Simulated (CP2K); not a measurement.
# CH3BFO (SMILES CB([O])F): GFN1-xTB

Aim: the vertical electron affinity of CH3BFO at GFN1-xTB, from 2 runs. 

Program for the calculation: CP2K 2026.2.

3 further runs of the same task are left out: 3 set aside as unsound or not needed.

## Step 1: The system as given

CH3BFO has 7 atoms, charge 0, and is taken as a doublet. As SMILES, `CB([O])F`. The coordinates come from a PBE0-D4/def2-TZVP relaxation.

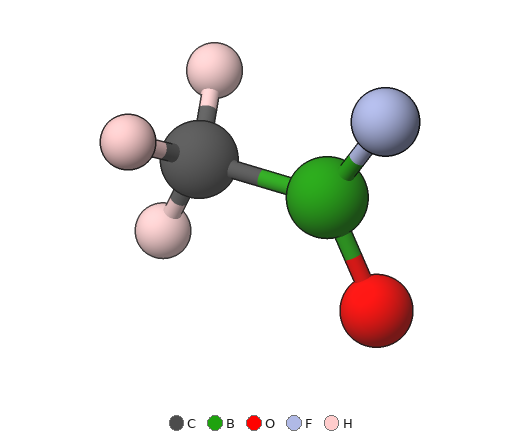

The structure, seen from a chosen angle (carbon dark grey, boron green, oxygen red, fluorine light blue, hydrogen pink).

## Step 2: The energy at GFN1-xTB

The input, molecule.inp:

```
&GLOBAL
    PROJECT_NAME molecule
    RUN_TYPE ENERGY
    PRINT_LEVEL MEDIUM
&END

&FORCE_EVAL
    METHOD QUICKSTEP
    &DFT
        CHARGE 0
        MULTIPLICITY 2
        SPIN_POLARIZED T
        ! Quickstep
        &QS
            METHOD XTB
            EPS_DEFAULT 1.0E-10
            &XTB
                GFN_TYPE TBLITE
                &TBLITE
                    METHOD GFN1
                &END
                CHECK_ATOMIC_CHARGES F
            &END
        &END
        ! no periodic images
        &POISSON
            PERIODIC NONE
            POISSON_SOLVER ANALYTIC
        &END
        ! self-consistent field
        &SCF
            SCF_GUESS ATOMIC
            EPS_SCF 1.0E-06
            MAX_SCF 150
            ADDED_MOS 4
            &DIAGONALIZATION
                ALGORITHM STANDARD
            &END
            &MIXING
                METHOD DIRECT_P_MIXING
                ALPHA 0.4
            &END
        &END
        &PRINT
            &MOMENTS
                PERIODIC F
                REFERENCE COM
                MAX_MOMENT 1
            &END
            &MO ON
                ENERGIES T
                OCCUPATION_NUMBERS T
                NDIGITS 6
                &EACH
                    QS_SCF 0
                &END
                ADD_LAST NUMERIC
            &END
            &HIRSHFELD OFF
            &END
        &END
    &END
    ! atoms, cell and kinds
    &SUBSYS
        ! box in angstrom
        &CELL
            ABC [angstrom] 17.9 19.1 18.3
            PERIODIC NONE
        &END
        &COORD
            C     -0.130900     0.669700    -0.104700
            B      0.184800    -0.852800     0.123000
            O      0.717500    -1.194100     1.301000
            F     -0.059900    -1.775200    -0.803000
            H      0.119000     1.305500     0.742900
            H      0.428900     1.008800    -0.981400
            H     -1.198100     0.770100    -0.323300
        &END
        &TOPOLOGY
            &CENTER_COORDINATES
            &END
        &END
    &END
&END
```

Command:

```bash
OMP_NUM_THREADS=1 cp2k.psmp -i molecule.inp -o molecule.out
```

Log:

```text
CP2K| version string:                                       CP2K version 2026.2
[...]
 GLOBAL| Method name                                                        CP2K
[...]
 GLOBAL| Run type                                                         ENERGY
[...]
                             - Atoms:                                          7
[...]
                             - Spherical basis functions:                     22
[...]
 Number of electrons:                                                         12
[...]
  *** SCF run converged in    21 steps ***
[...]
  Fermi energy:                                                -0.47784423354231
[...]
 TB_DIPOLE| Moment [Debye]         -1.14130998       3.31984793      -1.60226419
 TB_DIPOLE| Derivative [a.u.]       0.00000000       0.00000000       0.00000000
[...]
 ENERGY| Total FORCE_EVAL ( QS ) energy [hartree]            -14.978060424288099
[...]
```

It took 1.1 s on 1 thread of Intel Xeon 6975P-C (Granite Rapids), shared host; peak memory 0.19 GiB.

## Step 3: The singlet anion, same level

The input, calc.inp:

```
&GLOBAL
  PROJECT_NAME calc
  RUN_TYPE ENERGY
  PRINT_LEVEL MEDIUM
&END GLOBAL

&FORCE_EVAL
  METHOD Quickstep
  &DFT
    CHARGE -1
    &QS
      METHOD XTB
      EPS_DEFAULT 1.0E-10
      &XTB
        GFN_TYPE TBLITE
        &TBLITE
          METHOD GFN1
        &END TBLITE
        CHECK_ATOMIC_CHARGES F
      &END XTB
    &END QS
    &POISSON
      PERIODIC NONE
      POISSON_SOLVER ANALYTIC
    &END POISSON
    &SCF
      SCF_GUESS ATOMIC
      EPS_SCF 1.0E-06
      MAX_SCF 150
      ADDED_MOS 4
      &DIAGONALIZATION
        ALGORITHM STANDARD
      &END DIAGONALIZATION
      &MIXING
        METHOD DIRECT_P_MIXING
        ALPHA 0.4
      &END MIXING
      &SMEAR ON
        METHOD FERMI_DIRAC
        ELECTRONIC_TEMPERATURE [K] 300
      &END SMEAR
    &END SCF
    &PRINT
      &MOMENTS
        PERIODIC F
        REFERENCE COM
        MAX_MOMENT 1
      &END MOMENTS
      &MO ON
        ENERGIES T
        OCCUPATION_NUMBERS T
        NDIGITS 6
        &EACH
          QS_SCF 0
        &END EACH
        ADD_LAST NUMERIC
      &END MO
      &HIRSHFELD OFF
      &END HIRSHFELD
    &END PRINT
  &END DFT
  &SUBSYS
    &CELL
      ABC 17.9 19.1 18.3
      PERIODIC NONE
    &END CELL
    &COORD
      C     -0.130900     0.669700    -0.104700
      B      0.184800    -0.852800     0.123000
      O      0.717500    -1.194100     1.301000
      F     -0.059900    -1.775200    -0.803000
      H      0.119000     1.305500     0.742900
      H      0.428900     1.008800    -0.981400
      H     -1.198100     0.770100    -0.323300
    &END COORD
    &TOPOLOGY
      &CENTER_COORDINATES
      &END CENTER_COORDINATES
    &END TOPOLOGY
  &END SUBSYS
&END FORCE_EVAL
```

Command:

```bash
OMP_NUM_THREADS=1 cp2k.psmp -i calc.inp > calc.out 2>&1
```

Log:

```text
CP2K| version string:                                       CP2K version 2026.2
[...]
 GLOBAL| Method name                                                        CP2K
[...]
 GLOBAL| Run type                                                         ENERGY
[...]
                             - Atoms:                                          7
[...]
                             - Spherical basis functions:                     22
[...]
 Number of electrons:                                                         24
[...]
  *** SCF run converged in    15 steps ***
[...]
  Fermi energy:                                                 0.03437812310770
[...]
 TB_DIPOLE| Moment [Debye]         -1.23483475       1.27067134      -2.55988282
 TB_DIPOLE| Derivative [a.u.]       0.00000000       0.00000000       0.00000000
[...]
 ENERGY| Total FORCE_EVAL ( QS ) energy [hartree]            -15.294320657642011
[...]
```

It took 1.1 s on 1 thread of Intel Xeon 6975P-C (Granite Rapids), shared host; peak memory 0.19 GiB.

## Step 4: Results

At GFN1-xTB:

```
                                                 quantity         value
                             doublet CH3BFO: total energy  -14.97806 Eh
doublet CH3BFO: dipole moment (from atomic charges alone)        3.86 D
       doublet CH3BFO: HOMO energy (highest over α and β)     -13.30 eV
        doublet CH3BFO: LUMO energy (lowest over α and β)     -12.70 eV
                              singlet anion: total energy  -15.29432 Eh
                               singlet anion: HOMO energy      -4.28 eV
                               singlet anion: LUMO energy       1.83 eV
                             singlet anion: HOMO–LUMO gap       6.11 eV
        vertical electron affinity (to the singlet anion)      8.606 eV
```

At fixed nuclei the extra electron is bound by 8.61 eV (198 kcal/mol). A minimal valence basis can't be trusted even for the sign of an electron affinity. xTB total energies overstate such differences by several eV unless an empirical shift is taken off; none is applied here. The dipole (doublet CH3BFO) comes from point charges on the atoms alone, without atomic dipoles, so it is partial.
